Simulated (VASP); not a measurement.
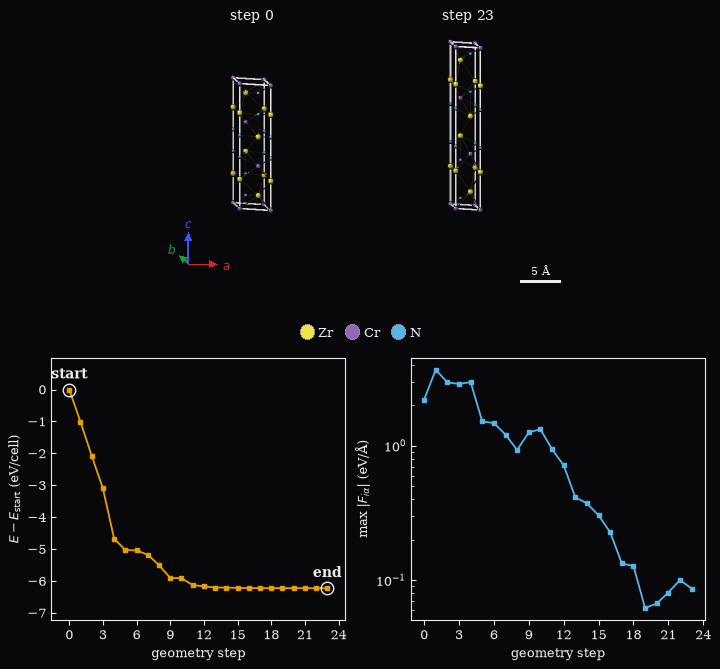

First and last geometry of a relaxation of a crystal of Zr2CrN2 (a generated structure, set up in R-3m), with the history of the run. A ball-and-stick model of the conventional cell (3 times the calculation's cell), seen slightly off an axis. Lengths and directions refer to the drawn axes.

The run lets cell and atoms move.

Level of theory: Kohn-Sham DFT of a periodic cell, PBE, VASP PAW PBE potentials, recommended (VASP 6.6.1).

Input
```
SYSTEM = Zr2CrN2
  PREC = Normal
  ENCUT = 520
  EDIFF = 1E-4
  ISMEAR = 0
  SIGMA = 0.15
  LREAL = .False.
  LASPH = .True.
  NELM = 60
  ALGO = Fast
  ISIF = 3
  LWAVE = .False.
  LCHARG = .False.
  ISPIN = 2
  MAGMOM = 0 0 3 0 0
  LORBIT = 11
  LMAXMIX = 4
  GGA = PE
  IBRION = 2
  NSW = 24
  EDIFFG = -0.08
```

Launched with:
```bash
cat potpaw_PBE.64/Zr_sv/POTCAR potpaw_PBE.64/Cr_pv/POTCAR potpaw_PBE.64/N/POTCAR > POTCAR
mpirun -np 1 vasp_std > vasp.out
```

Q: Did the run converge, and what did it change?

A: The relaxation stopped without meeting its thresholds, so the last structure isn't shown to be converged. Over 23 geometry steps the energy falls by 6.223 eV per cell of the calculation. Largest force component: 2.2 eV/Å at the start, 0.087 eV/Å at the end. Pressure: −23.34 GPa at the start and 0.36 GPa at the end. The largest moves relative to the cell, 0.67 Å, are those of N atoms. By element the largest moves are N 0.67 Å, Zr 0.02 Å. Cr stays in place. Cell: a = b 4.145 → 3.292 Å (−20.6 %), c 16.085 → 20.868 Å (+29.7 %). Volume −18.1 %. Among the contacts that change: Zr–Zr 4.145 → 3.292 Å, Cr–N 2.729 → 2.162 Å, N–Zr 2.409 → 2.172 Å, N–Zr 2.902 → 3.111 Å. Among the angles between lasting bonds that change: Zr–Cr–Zr 87.7° → 108.5°, Zr–Cr–Zr 92.3° → 71.5°, Zr–N–Zr 118.7° → 98.5°. The space group stays R-3m (No. 166). The volume changes by over a tenth within one run on a fixed set of plane waves, so the end point should be relaxed again from the new cell.

Limits of the set-up: only the magnetic order of this start and cell was tried (total moment 0.0 μB per cell).

Run time: the PBE cell relaxation behind this (5 atoms in its input) lasted 24 min of wall time on one MPI rank of Intel Xeon Platinum 8488C (Sapphire Rapids). The host was shared with other jobs, which can slow a run.
